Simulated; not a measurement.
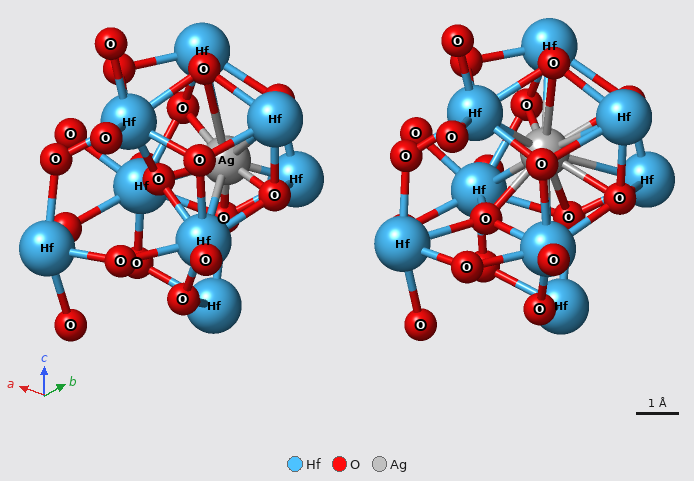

Two geometries of a defect cell of composition Hf32O64Ag, drawn at one scale. One is the start of a relaxation, the other its converged end. A ball-and-stick model of the atoms within 4.2 Å of the atom that moves most (axes of the cell of the calculation (origin shifted)), seen from a free direction.

Level of theory: DFT, PBEsol, PAW, plane waves. (plane-wave cutoff 420 eV; k-point mesh 1 × 1 × 1; mesh shifted by (0.25, 0.25, 0.25); collinear spin; atoms relaxed in a fixed cell; force threshold 0.03 eV/Å; at most 80 steps)

### Which one is relaxed?

The right one is the relaxed one. The largest move is that of an O atom, 1.06 Å along [0 −1 −1]. By element the largest moves are O 1.06 Å, Ag 0.80 Å, Hf 0.30 Å. The cell stays as it was. Near-neighbour distances that change, for instance: Hf–O 3.251 → 2.262 Å, Ag–Hf 1.936 → 2.854 Å, Hf–O 2.116 → 3.021 Å, Ag–Hf 3.319 → 2.691 Å. New bonds form, among them: Hf–O (3.25 → 2.26 Å). Bonds break, among them: Hf–O (2.12 → 3.02 Å). Bond angles that change, for instance: Hf–O–Ag 60.3° → 78.8°, Hf–O–Hf 124.8° → 139.5°, Hf–O–Ag 145.2° → 133.0°. The energy falls by 10.473 eV per cell of the calculation in 10 geometry steps. The largest force component goes from 23 to 0.009 eV/Å.

Time and hardware: the PBEsol relaxation behind this (97 atoms in its input) took 31 s (wall time) on one NVIDIA GB300 GPU, with 8 threads of Arm Neoverse V2. Command: `dft run in.yaml --threads 8 --pin off --max-ram 118750MiB --runs-dir r --events-out ev --progress --plain --backend cuda --devices 0,`. The host was shared, and the program was a development build.
